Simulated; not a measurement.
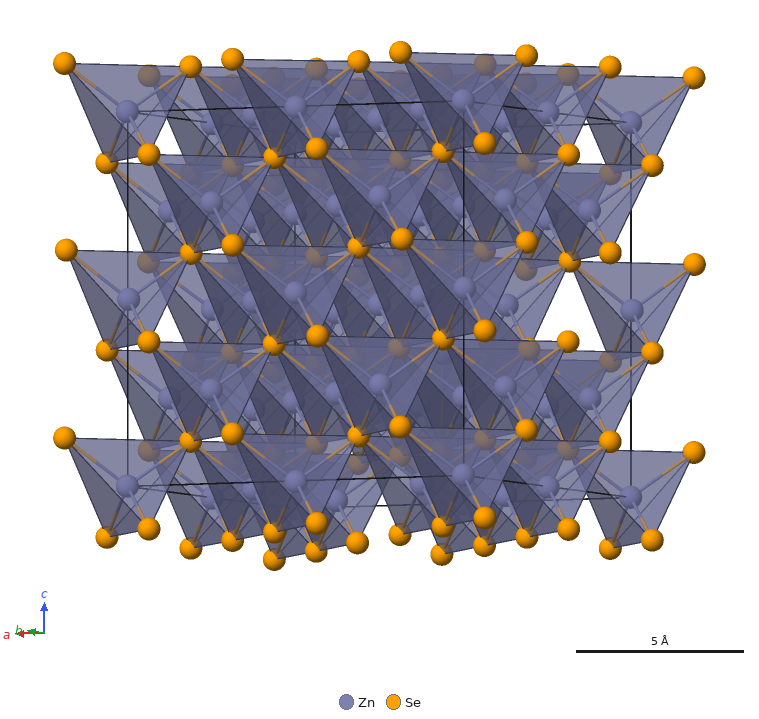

Figure 1. The structure (polyhedral view of the cell of the calculation, seen at an oblique angle; polyhedra are completed across the faces of the cell). An atom can appear more than once, as a periodic image.

Single-point calculation of Zn33Se32

- system: Zn33Se32 (defect cell, 65 atoms in the cell)
- method: DFT, r2SCAN, PAW, plane waves

Input
```yaml
crystal:
  lattice:
    - [11.266746, 0.000000, 0.000000]
    - [0.000000, 11.266746, 0.000000]
    - [0.000000, 0.000000, 11.266746]
  atoms:
    - { symbol: Zn, position: [0.000573, 0.000655, 0.000876] }
    - { symbol: Zn, position: [0.997842, 0.997954, 0.499805] }
    - { symbol: Zn, position: [0.997850, 0.499608, 0.998174] }
    - { symbol: Zn, position: [0.995832, 0.502102, 0.502286] }
    - { symbol: Zn, position: [0.499492, 0.997937, 0.998152] }
    - { symbol: Zn, position: [0.502067, 0.995862, 0.502357] }
    - { symbol: Zn, position: [0.502022, 0.502143, 0.996097] }
    - { symbol: Zn, position: [0.500385, 0.500489, 0.500670] }
    - { symbol: Zn, position: [0.249197, 0.249313, 0.997956] }
    - { symbol: Zn, position: [0.245910, 0.245896, 0.506225] }
    - { symbol: Zn, position: [0.249997, 0.751552, 0.999451] }
    - { symbol: Zn, position: [0.248161, 0.754414, 0.501857] }
    - { symbol: Zn, position: [0.751489, 0.250107, 0.999442] }
    - { symbol: Zn, position: [0.754379, 0.248239, 0.501888] }
    - { symbol: Zn, position: [0.749785, 0.749876, 0.000529] }
    - { symbol: Zn, position: [0.750006, 0.750100, 0.500349] }
    - { symbol: Zn, position: [0.249170, 0.997729, 0.249490] }
    - { symbol: Zn, position: [0.250006, 0.999220, 0.751813] }
    - { symbol: Zn, position: [0.245892, 0.505936, 0.246189] }
    - { symbol: Zn, position: [0.248131, 0.501672, 0.754611] }
    - { symbol: Zn, position: [0.751533, 0.999209, 0.250338] }
    - { symbol: Zn, position: [0.749788, 0.000322, 0.750084] }
    - { symbol: Zn, position: [0.754370, 0.501707, 0.248432] }
    - { symbol: Zn, position: [0.750051, 0.500115, 0.750343] }
    - { symbol: Zn, position: [0.997709, 0.249370, 0.249532] }
    - { symbol: Zn, position: [0.999126, 0.250123, 0.751805] }
    - { symbol: Zn, position: [0.999139, 0.751572, 0.250302] }
    - { symbol: Zn, position: [0.000240, 0.749881, 0.750101] }
    - { symbol: Zn, position: [0.505887, 0.245937, 0.246135] }
    - { symbol: Zn, position: [0.501564, 0.248290, 0.754665] }
    - { symbol: Zn, position: [0.501525, 0.754427, 0.248494] }
    - { symbol: Zn, position: [0.500025, 0.750136, 0.750333] }
    - { symbol: Zn, position: [0.372937, 0.372956, 0.373113] }
    - { symbol: Se, position: [0.125205, 0.125313, 0.125502] }
    - { symbol: Se, position: [0.121723, 0.121818, 0.627156] }
    - { symbol: Se, position: [0.121738, 0.626917, 0.122053] }
    - { symbol: Se, position: [0.124840, 0.625047, 0.625220] }
    - { symbol: Se, position: [0.626848, 0.121815, 0.122064] }
    - { symbol: Se, position: [0.624928, 0.124980, 0.625256] }
    - { symbol: Se, position: [0.624920, 0.625056, 0.125161] }
    - { symbol: Se, position: [0.624246, 0.624309, 0.624572] }
    - { symbol: Se, position: [0.375960, 0.376075, 0.116495] }
    - { symbol: Se, position: [0.373126, 0.373227, 0.635784] }
    - { symbol: Se, position: [0.374706, 0.875453, 0.123211] }
    - { symbol: Se, position: [0.374853, 0.874991, 0.627382] }
    - { symbol: Se, position: [0.875359, 0.374797, 0.123219] }
    - { symbol: Se, position: [0.874914, 0.374993, 0.627366] }
    - { symbol: Se, position: [0.874914, 0.875001, 0.124035] }
    - { symbol: Se, position: [0.873981, 0.874055, 0.625887] }
    - { symbol: Se, position: [0.375967, 0.116252, 0.376289] }
    - { symbol: Se, position: [0.374709, 0.123006, 0.875675] }
    - { symbol: Se, position: [0.373102, 0.635560, 0.373430] }
    - { symbol: Se, position: [0.374869, 0.627167, 0.875175] }
    - { symbol: Se, position: [0.875402, 0.123038, 0.374981] }
    - { symbol: Se, position: [0.874909, 0.123824, 0.875226] }
    - { symbol: Se, position: [0.874888, 0.627181, 0.375193] }
    - { symbol: Se, position: [0.873989, 0.625681, 0.874291] }
    - { symbol: Se, position: [0.116316, 0.376047, 0.376307] }
    - { symbol: Se, position: [0.122896, 0.374818, 0.875669] }
    - { symbol: Se, position: [0.122888, 0.875457, 0.375025] }
    - { symbol: Se, position: [0.123751, 0.874993, 0.875240] }
    - { symbol: Se, position: [0.635609, 0.373211, 0.373413] }
    - { symbol: Se, position: [0.627073, 0.374985, 0.875213] }
    - { symbol: Se, position: [0.627070, 0.874971, 0.375161] }
    - { symbol: Se, position: [0.625578, 0.874085, 0.874285] }
  symmetry: { detect: false }
kpoints:
  mp_grid: { grid: [1, 1, 1], shift: [0.25, 0.25, 0.25] }
hamiltonian:
  xc: r2scan
scf:
  occupations: { method: fermi_dirac, width: 0.01 }
output:
  forces: true
  eigenvalues: true
  populations: true
  eigenstates: { kpoints: [[0.25, 0.25, 0.25]], e_range: [-6.0, 6.0], localisation: true }
```

Launched with:
```bash
dft run in.yaml --threads 4 --pin off --max-ram 42750MiB --runs-dir r --events-out ev --progress --plain --backend cuda --devices 0, --max-vram 37GiB
```

What the program printed
```
Pseudopotentials: kind: paw
Functional definition: r2SCAN
  parameter k0 = 0.174
  parameter k1 = 0.065
  parameter a1 = 4.9479
  exchange = r2scan_x(k0 = k0, k1 = k1, a1 = a1)
  correlation = r2scan_c
Crystal: 65 atoms, lattice volume = 1430.196 Å³
Basis set: ecut = 500 eV, 36257 PW (Γ), exchange–correlation on 360×360×360 points (64 copies of the dense FFT grid, shifted against one another)
Bands: 545, of which v1, the nominal top of the filled ones, is band 454 counted from 1 (453 counted from 0)
Symmetry: 1 space group operations
k-points: 1
Non-local potential: Zn, projectors of the file, l = 0: 2, l = 1: 2, l = 2: 3, l = 3: 1
Non-local potential: Se, projectors of the file, l = 0: 2, l = 1: 2, l = 2: 3, l = 3: 1
PAW form: soft (Blöchl's): semilocal exchange-correlation on the pseudo side does not see the compensation charge
PAW frozen core: Zn, regenerated for the run's functional (the file was generated under x = pbe(κ = 0.804, μ = 0.2195149727645171), c = pbe(β = 0.06672455060314922))
PAW frozen core: Se, regenerated for the run's functional (the file was generated under x = pbe(κ = 0.804, μ = 0.2195149727645171), c = pbe(β = 0.06672455060314922))
PAW one-centre angular grid: Zn, 590 points (default); XC on 261 of its mesh's 2673 points in the sphere
PAW one-centre angular grid: Se, 590 points (default); XC on 160 Gauss nodes
Initial density: superposition of atomic densities (neutral atoms: chi_scale 0, normalization atom), corrected by the library's trained network
Initial wavefunctions: pseudopotential atomic-orbital guess
Functional: x = r2scan, c = r2scan; τ floored in thin density (d = 2e-4 eV/Å³)
SCF iter   1: F=—  HF=-285098.465492 eV  |F-HF|=—  |Δ(HF+E_count)|=         —  Δρ=1.44e-2  dr2=1.74e0  dr2_τ=1.89e-1  ethr=1.77e-3  ⟨swp⟩=6.0  Hψ=2147  notcnv=0  defer=5
preconditioner: auto → Resta (q_TF=auto, 2.529 Å⁻¹)  ε∞=5.1  [insulator: Δε(μ)=1.430 eV  Ē_g=11.804 eV  σ=0.010 eV  W_gap=1.00  n_scr=388 (ndim 8)  ℏωp=23.8 eV  f_vac=0.109  D(μ)=0.00/eV (n_scr^D=0)  ε∞_Penn≈5.1]
SCF iter   2: F=—  HF=-285098.368051 eV  |F-HF|=—  |Δ(HF+E_count)|=   9.74e-2  Δρ=2.79e-3  dr2=1.53e-1  dr2_τ=6.37e-3  ethr=1.91e-4  ⟨swp⟩=2.0  Hψ=896  notcnv=0  defer=84
SCF iter   3: F=—  HF=-285098.317727 eV  |F-HF|=—  |Δ(HF+E_count)|=   5.03e-2  Δρ=3.30e-3  dr2=1.12e-1  dr2_τ=3.87e-4  ethr=1.69e-5  ⟨swp⟩=2.0  Hψ=730  notcnv=0  defer=84
SCF iter   4: F=—  HF=-285098.307220 eV  |F-HF|=—  |Δ(HF+E_count)|=   1.05e-2  Δρ=1.13e-3  dr2=1.73e-2  dr2_τ=1.09e-4  ethr=1.23e-5  ⟨swp⟩=2.0  Hψ=729  notcnv=0  defer=84
SCF iter   5: F=—  HF=-285098.302220 eV  |F-HF|=—  |Δ(HF+E_count)|=   5.00e-3  Δρ=2.46e-4  dr2=1.42e-3  dr2_τ=2.33e-5  ethr=1.91e-6  ⟨swp⟩=2.0  Hψ=1033  notcnv=0  defer=84
SCF iter   6: F=—  HF=-285098.303934 eV  |F-HF|=—  |Δ(HF+E_count)|=   1.71e-3  Δρ=1.86e-4  dr2=3.78e-4  dr2_τ=2.48e-6  ethr=1.56e-7  ⟨swp⟩=2.0  Hψ=741  notcnv=0  defer=84
SCF iter   7: F=—  HF=-285098.302577 eV  |F-HF|=—  |Δ(HF+E_count)|=   1.36e-3  Δρ=5.69e-5  dr2=6.06e-5  dr2_τ=1.08e-6  ethr=4.16e-8  ⟨swp⟩=3.0  Hψ=730  notcnv=0  defer=84
SCF iter   8: F=—  HF=-285098.305356 eV  |F-HF|=—  |Δ(HF+E_count)|=   2.78e-3  Δρ=2.14e-5  dr2=8.34e-6  dr2_τ=7.99e-8  ethr=6.67e-9  ⟨swp⟩=2.0  Hψ=754  notcnv=0  defer=84
SCF iter   9: F=—  HF=-285098.305362 eV  |F-HF|=—  |Δ(HF+E_count)|=   6.14e-6  Δρ=5.85e-6  dr2=6.64e-7  dr2_τ=7.84e-9  ethr=9.18e-10  ⟨swp⟩=2.0  Hψ=755  notcnv=0  defer=84
SCF iter  10: F=—  HF=-285098.305362 eV  |F-HF|=—  |Δ(HF+E_count)|=   2.88e-7  Δρ=3.21e-6  dr2=1.01e-7  dr2_τ=1.29e-9  ethr=7.32e-11  ⟨swp⟩=2.0  Hψ=755  notcnv=0  defer=84
SCF iter  11: F=-285098.305362 eV  HF=-285098.305362 eV  |F-HF|=1.10e-7  |Δ(HF+E_count)|=   4.48e-9  Δρ=2.88e-6  dr2=6.69e-8  dr2_τ=6.50e-10  ethr=1.10e-11  ⟨swp⟩=11.0  Hψ=2960  notcnv=0
SCF 1 converged in 11 iterations: F = -285098.305362 eV  dr2 = 6.69e-8
  greatest PAW one-centre occupation: 1.000 electrons in one spin orbital (limit 2), on the Se atom at site 51 (counted from 0), in its partial waves of l = 2
```

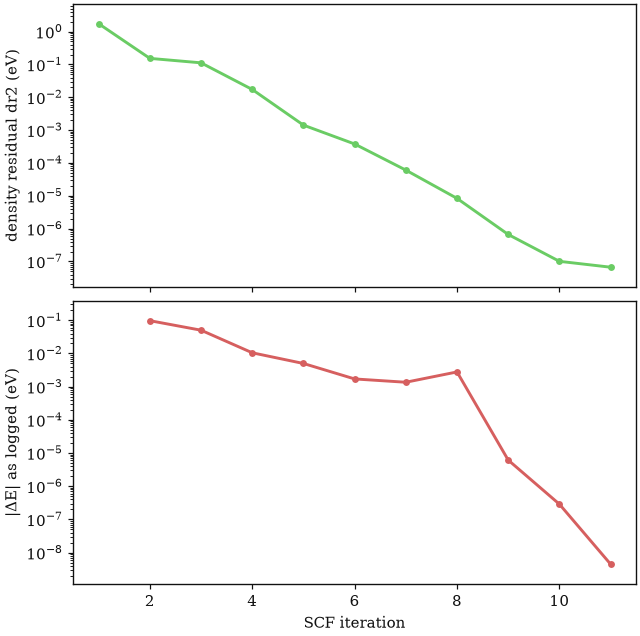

Figure 2. Convergence of the self-consistent field: density residual dr2 and size of the energy change against the SCF iteration. The residual falls at every step.

```
NSCF: frozen V_eff on 1 k-points
SCF converged after 11 iterations
Free energy (F): -285098.305362 eV
Harris-Foulkes:  -285098.305362 eV  (|F-HF|=1.10e-7)
Internal energy: -285098.305362 eV  (E = F + TS)
E sigma→0 (E₀):  -285098.305362 eV
Fermi energy:    9.131128 eV
--- Per-component energies (eV) ---
  E_band       = -12465.725877
  E_kinetic    = 8138.716491
  E_local      = -141171.154448  (includes V_loc(G=0)·N_el)
  E_nonlocal   = 1338.367615
  E_hartree    = 65523.196225
  E_xc         = -7249.494147
  E_vxc        = -5170.845842  (∫ρ·V_xc dr)
  E_paw        = -122647.009800  (= ΣΔE_a)
  E_vpaw       = -6909.828109  (= ΣTr[D̂ρ^β])
  E_aug_tail   = -0.007856  (compensation charges beyond the density's cutoff)
  E_vtau       = 262.590447  (kinetic-family band-sum trace: ∫τ·v_τ [+ j·A + Jᵃ·Aᵃ] dr)
  E_ewald      = -88968.420378
  E_core_change = -62.499066  (= ΣΔE_core)
  E_smearing   = -0.000000  (= −TS)
  E_closure    = 0.000000  (closes the sum)
  Σ components = -285098.305362   (vs F -285098.305362, Δ=0.00e0)
--- Forces (eV/Å), atoms counted from 1 ---
  atom   1  Zn    -0.00074831    -0.00001754    -0.00064283
  atom   2  Zn     0.00234702     0.00315113     0.00618516
  atom   3  Zn     0.00257914     0.00504165     0.00283693
  atom   4  Zn     0.00403175    -0.00130588    -0.00166336
  atom   5  Zn     0.00718292     0.00425261     0.00422229
  atom   6  Zn    -0.00359669     0.00623238    -0.00262986
  atom   7  Zn    -0.00247494    -0.00195562     0.00500479
  atom   8  Zn    -0.02137705    -0.02677775    -0.02475442
  atom   9  Zn     0.00576021     0.00528983    -0.00400924
  atom  10  Zn     0.01199036     0.01050622    -0.00944611
  atom  11  Zn     0.00051092    -0.00394356    -0.00035318
  atom  12  Zn     0.00878795    -0.00582289    -0.00752505
  atom  13  Zn    -0.00511877    -0.00254312     0.00017453
  atom  14  Zn    -0.00832108     0.00925889    -0.00821729
  atom  15  Zn    -0.00198264    -0.00065333    -0.00211169
  atom  16  Zn    -0.00556960    -0.00456587     0.00541244
  atom  17  Zn     0.00690270    -0.00237586     0.00709283
  atom  18  Zn    -0.00154478     0.00049786    -0.00451343
  atom  19  Zn     0.00749476    -0.00553410     0.00652212
  atom  20  Zn     0.01003585    -0.00846060    -0.00729709
  atom  21  Zn    -0.00554066     0.00099499    -0.00191605
  atom  22  Zn    -0.00150293    -0.00156455    -0.00171000
  atom  23  Zn    -0.00898060    -0.00871668     0.01003580
  atom  24  Zn    -0.00549263     0.00505322    -0.00522807
  atom  25  Zn    -0.00346245     0.00429723     0.00433217
  atom  26  Zn    -0.00046310    -0.00222203    -0.00469260
  atom  27  Zn    -0.00075856    -0.00369383    -0.00007252
  atom  28  Zn    -0.00212600    -0.00088492    -0.00144924
  atom  29  Zn    -0.00739245     0.01157663     0.01381920
  atom  30  Zn    -0.00873463     0.00846010    -0.00826714
  atom  31  Zn    -0.00727810    -0.00765136     0.00761116
  atom  32  Zn     0.00528490    -0.00554999    -0.00580276
  atom  33  Zn    -0.00173586    -0.00655671     0.00062524
  atom  34  Se     0.00421022     0.00496145     0.00534170
  atom  35  Se     0.00174103     0.00217788     0.00336879
  atom  36  Se     0.00318775     0.00072349     0.00375657
  atom  37  Se     0.00745728    -0.00080539     0.00076492
  atom  38  Se     0.00279086     0.00045864    -0.00068845
  atom  39  Se     0.00157753     0.00584002    -0.00028861
  atom  40  Se     0.00020476    -0.00044554     0.00757030
  atom  41  Se     0.00531512     0.00820818     0.00567196
  atom  42  Se    -0.00614292    -0.00815342    -0.07422057
  atom  43  Se     0.00630060     0.00667080     0.09131459
  atom  44  Se    -0.00525402     0.00181264    -0.00402749
  atom  45  Se    -0.00394249    -0.00098408     0.00274288
  atom  46  Se     0.00466974    -0.00271418    -0.00480605
  atom  47  Se     0.00073009    -0.00674503     0.00423680
  atom  48  Se     0.00076865    -0.00028697     0.00285321
  atom  49  Se    -0.00004207     0.00229270    -0.00106670
  atom  50  Se    -0.00697341    -0.07175115    -0.00881765
  atom  51  Se    -0.00418651    -0.00329018     0.00210242
  atom  52  Se     0.00789664     0.09313662     0.00721503
  atom  53  Se    -0.00636422     0.00321444     0.00081422
  atom  54  Se     0.00237018    -0.00614202    -0.00160980
  atom  55  Se     0.00054443     0.00346409    -0.00050113
  atom  56  Se     0.00223295     0.00279027    -0.00681213
  atom  57  Se     0.00042889    -0.00089981     0.00076066
  atom  58  Se    -0.07667514    -0.00729617    -0.00753776
  atom  59  Se    -0.00317441    -0.00387214     0.00238560
  atom  60  Se    -0.00309754     0.00166336    -0.00532102
  atom  61  Se     0.00173177     0.00059880    -0.00058083
  atom  62  Se     0.08389880     0.00736000     0.00634110
  atom  63  Se     0.00453054    -0.00582375     0.00023593
  atom  64  Se     0.00482599     0.00012574    -0.00317721
  atom  65  Se    -0.00027731    -0.00011744     0.00038766
  max |Σ_I F_I| component: 1.83e-5 eV/Å
--- Band table (eV) ---
  k-point 0: bands = ["-40.8209", "-40.8203", "-40.8199", "-40.8192", "-40.8186", "-40.8183", "-40.8114", "-40.8107", "-40.8103", "-40.8090", ... 335 levels left out ..., "0.7168", "0.7580", "0.7581", "0.7691", "0.7813", "0.7813", "0.7938", "1.0654", "1.0657", "1.0799", "1.1480", "1.1480", "1.4257", "1.6962", "1.6963", "1.8816", "1.9346", "1.9348", "2.0202", "2.0203", "2.0251", "2.0333", "2.0736", "2.0738", "2.1204", "2.1501", "2.1505", "2.1845", "2.3640",
      "2.3836", "2.3840", "2.3841", "2.4316", "2.4321", "2.9631", "3.0171", "3.0174", "3.1527", "3.2192", "3.2195", "3.6572", "3.7877", "3.7878", "3.8283", "3.8284", "3.8303", "3.9120", "3.9291", "3.9291", "4.1419", "4.2254", "4.2292", "4.2293", "4.2758", "4.2759", "4.3801", "4.4583", "4.4584", "4.4770", "4.5312", "4.5313", "4.6271", "4.6627", "4.6628", "4.6820", "4.6823", "4.6825", "4.7280", "4.7283",
      "4.7405", "4.9542", "4.9829", "4.9830", "5.1817", "5.1818", "5.2277", "5.2354", "5.2539", "5.2540", "5.3189", "5.3189", "5.3433", "5.4399", "5.4400", "5.4465", "5.4725", "5.4918", "5.4919", "5.5056", "5.5262", "5.5268", "5.5656", "5.7035", "5.7035", "5.7280", "5.9997", "5.9998", "6.0280", "6.0332", "6.0622", "6.0623", "6.0939", "6.0939", "6.3158", "6.3199", "6.3199", "6.6999", "6.6999", "8.5106",
      "9.7517", "9.9324", "10.3788", "10.3801", "10.4790", "10.5376", "10.5377", "10.7177", "10.8313", "10.8315", "10.8413", "10.8930", "10.9191", "10.9192", "11.0412", "11.0414", "11.0847", "11.2106", "11.2108", "11.2853", "11.3651", "11.3655", "11.4409", "11.4898", "11.4899", "11.6092", "11.6415", "11.6492", "11.6494", "11.6685", "11.6686", "11.6988", "11.6990", "11.7422", "11.7696", "11.8137", "11.8138", "12.2287", "12.2890", "12.2892",
      "12.3743", "12.6214", "12.6218", "12.7659", "12.8125", "12.8663", "12.8665", "12.9154", "12.9157", "12.9777", "12.9875", "12.9876", "13.0845", "13.0987", "13.1437", "13.1439", "13.3073", "13.3475", "13.3480", "13.4815", "13.4817", "13.5021", "13.5783", "13.5787", "13.6684", "13.6685", "13.8620", "13.8623", "13.9316", "13.9593", "13.9876", "13.9878", "14.0585", "14.0899", "14.0902", "14.1531", "14.1804", "14.1807", "14.2348", "14.2354",
      "14.2711", "14.2785", "14.3248", "14.3253", "14.4508", "14.4577", "14.4633", "14.4637", "14.6624", "14.6626", "14.7143"]
--- Löwdin populations: 65 sites ---
  site symbol       q [e]
     0     Zn     10.7244
     1     Zn     10.7234
     2     Zn     10.7234
     3     Zn     10.7243
     4     Zn     10.7234
     5     Zn     10.7243
     6     Zn     10.7243
     7     Zn     10.7674
     8     Zn     10.7221
     9     Zn     10.7581
    10     Zn     10.7217
    11     Zn     10.7231
    12     Zn     10.7217
    13     Zn     10.7230
    14     Zn     10.7236
    15     Zn     10.7231
    16     Zn     10.7221
    17     Zn     10.7217
    18     Zn     10.7581
    19     Zn     10.7231
    20     Zn     10.7217
    21     Zn     10.7236
    22     Zn     10.7230
    23     Zn     10.7231
    24     Zn     10.7221
    25     Zn     10.7218
    26     Zn     10.7218
    27     Zn     10.7236
    28     Zn     10.7583
    29     Zn     10.7231
    30     Zn     10.7230
    31     Zn     10.7231
    32     Zn     11.6441
    33     Se     17.0879
    34     Se     17.0804
    35     Se     17.0803
    36     Se     17.0884
    37     Se     17.0804
    38     Se     17.0884
    39     Se     17.0884
    40     Se     17.0786
    41     Se     17.0860
    42     Se     17.0842
    43     Se     17.0848
    44     Se     17.0862
    45     Se     17.0848
    46     Se     17.0862
    47     Se     17.0902
    48     Se     17.0898
    49     Se     17.0860
    50     Se     17.0848
    51     Se     17.0842
    52     Se     17.0862
    53     Se     17.0848
    54     Se     17.0903
    55     Se     17.0862
    56     Se     17.0898
    57     Se     17.0860
    58     Se     17.0848
    59     Se     17.0848
    60     Se     17.0902
    61     Se     17.0843
    62     Se     17.0862
    63     Se     17.0862
    64     Se     17.0898
  spilling = 0.006962 (of n_electrons = 908.000000)
```

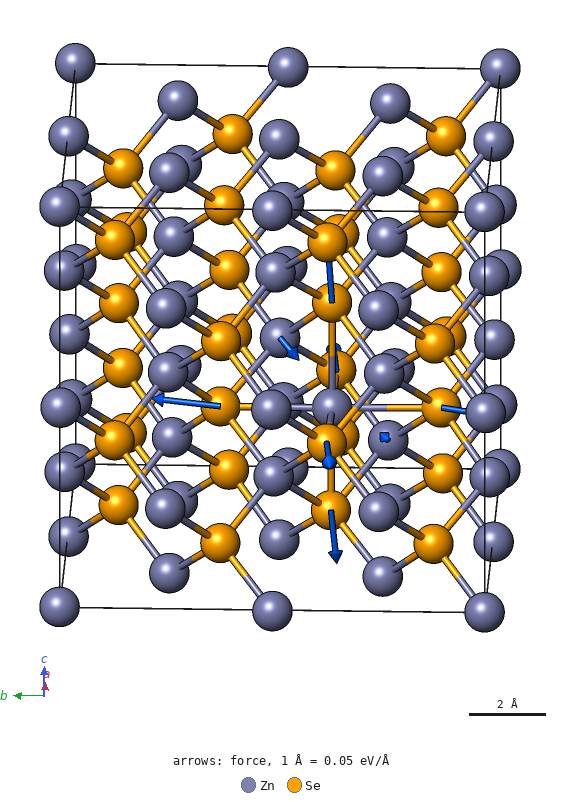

Figure 3. Forces on the atoms as blue arrows (ball-and-stick view of the cell of the calculation, seen at an oblique angle); the smallest are left out. The largest act on Se43, Se52 (0.09 eV/Å); Se62 (0.08 eV/Å); Se58 (0.08 eV/Å); Se42, Se50 (0.07 eV/Å), among others. Atoms are counted from 1 in the order of the input and aren't labelled in the picture. 

Summary

| quantity | value |
| --- | --- |
| outcome | converged |
| electrons treated | 908 |
| free energy | −285098.3054 eV |
| Fermi energy | 9.131 eV |
| largest force (length of the vector) | 0.094 eV/Å |
| hardware | 1 × NVIDIA H100 80GB HBM3, 4 threads of AMD EPYC, 45 GiB of memory available, shared host |
| wall time | 8.2 s (CPU time 19 s) |
| peak memory | 4 GiB |

Notes

The k-point mesh is coarse for a cell of this size, so the results may not be converged.
